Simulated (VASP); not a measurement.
# Ta(100), layer by layer

A slab of 7 layers with Ta(100) faces, not relaxed. A PBE calculation by VASP (a plane-wave cutoff of 300 eV and 12 × 12 × 1 k-points). The curves give the density of states an atom of a layer. Energies come in steps of 0.2 eV.

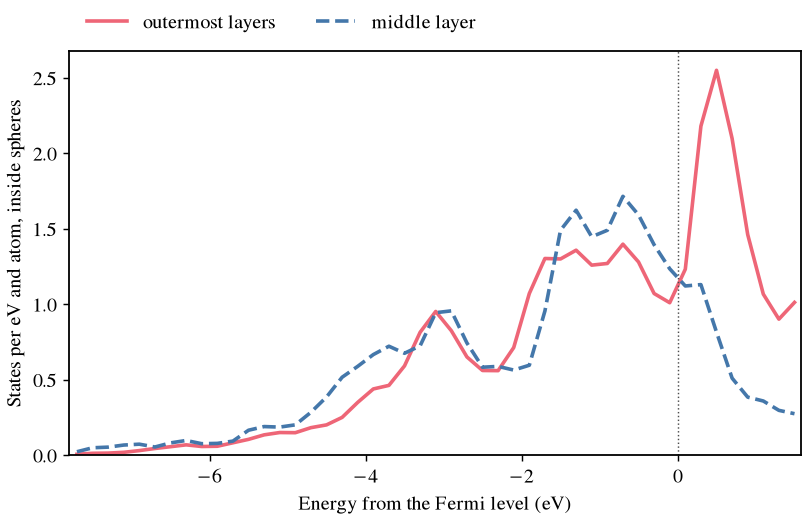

On average between 0 and 1 eV the outermost layers have 1.9 states per eV and atom, the middle layer 0.79. Spin–orbit coupling is left out.

The run (VASP, SCF, bands and DOS, PBE, Ta, 7 atoms, k-mesh 12×12×1, cutoff 300 eV) took 2.3 min on 2 MPI ranks of AMD EPYC 7R43 (Zen 3), shared host.
